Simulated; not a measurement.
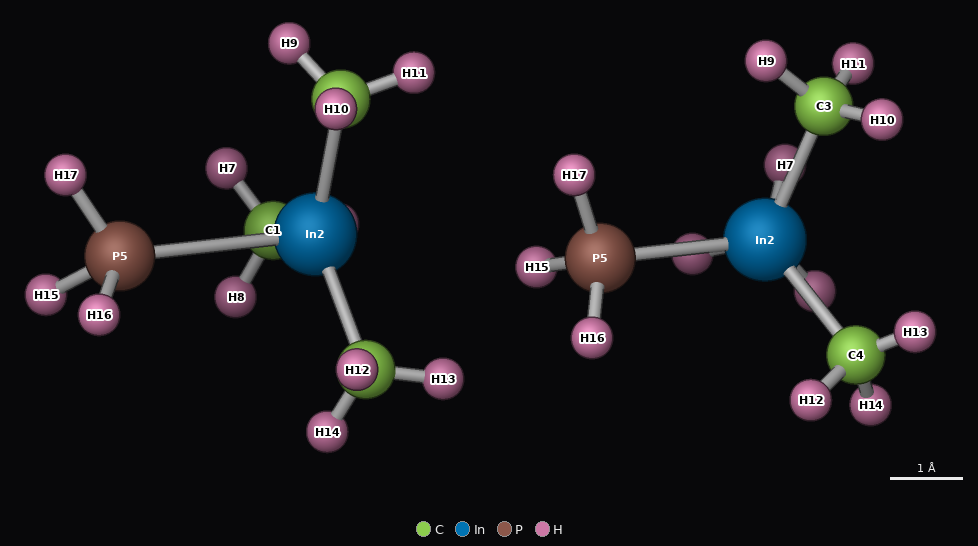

Two geometries of C₃H₁₂InP (coarse preliminary run), drawn at one scale. One is the start of a relaxation, the other its converged end. A ball-and-stick model, seen at a tilt.

Method: RKS PBE-D4/def2-SVP. Settings: force threshold 0.03 eV/Å; at most 200 steps.

Q: Which geometry has the lower energy?

A: The left one is the relaxed one. The start comes from a force field. Over 22 accepted moves (24 points after the start) the energy falls by 1.422 eV. Largest force component: 6.9 eV/Å at the start, 0.0044 eV/Å at the end. The line search rejected the trial steps at points 14, 16 of the run, counted from 0. The forces were under the threshold at step 10 (counted from 0), but the run went on from there. The largest moves after the best rigid fit, 1.03 Å, are those of H atoms. Largest moves by element: H 1.03 Å, In 0.59 Å, C 0.22 Å, P 0.13 Å. Among the contacts that change: In–P 2.464 → 2.923 Å, C–H 0.989 → 1.110 Å, C–In 2.144 → 2.202 Å, C–H 1.165 → 1.108 Å. Bond angles that change, for instance: C–In–P 110.7° → 94.4°, C–In–P 109.6° → 94.4°, H–P–H 109.0° → 95.8°. Among other motions, groups turn about In–P by about 20°. Cost: 51 s on 4 threads of Arm Neoverse V2 (shared host).
